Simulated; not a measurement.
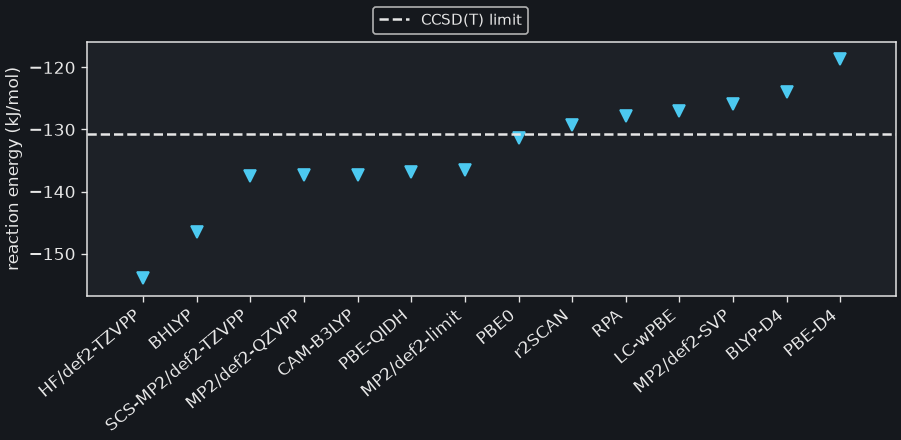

Electronic reaction energy of CH₄ClInO (C[O][InH][Cl]) + GeSiH₅F (F[SiH2][GeH3]) → InGeH₄Cl ([Cl][InH][GeH3]) + CH₅FOSi (CO[SiH2]F) (SMILES in brackets) at several levels (functionals in def2-TZVPP unless a basis is named), isolated molecules at PBE0-D4 triple-zeta geometries, minima by their frequencies, no zero-point or thermal terms. The line is frozen-core CCSD(T) at the basis limit (MP2 extrapolated from triple and quadruple zeta, plus CCSD(T) less MP2 in a smaller set). PBE-QIDH and RPA hold a correlation term that converges slowly with the basis, so part of the distance to the limit is basis error. No dispersion term is added to BHLYP, CAM-B3LYP, PBE-QIDH, PBE0, r2SCAN and LC-wPBE. The distance of SCS-MP2/def2-TZVPP, MP2/def2-QZVPP and MP2/def2-SVP to the limit includes basis error. Core potentials past Kr.

**Which level comes closest to the line (CCSD(T) limit), and which misses most?**

Closest PBE0 (−131.3 kJ/mol), against −130.8 kJ/mol; farthest HF/def2-TZVPP (−153.9 kJ/mol).

**What do zero-point energy and temperature add?**

Zero-point change 3.6 kJ/mol; at 298.15 K and 1 bar the CCSD(T) limit plus thermal terms gives an enthalpy of reaction of −127.4 and a free energy of −129.2 kJ/mol (harmonic PBE0-D4 modes, ideal gas).

Known limits of this run: no scalar relativity up to krypton; outer-core shells are correlated without core-valence functions, which makes the correlated values less sure; spin-orbit coupling is left out, and with In it can shift these values; one conformer of each flexible molecule.
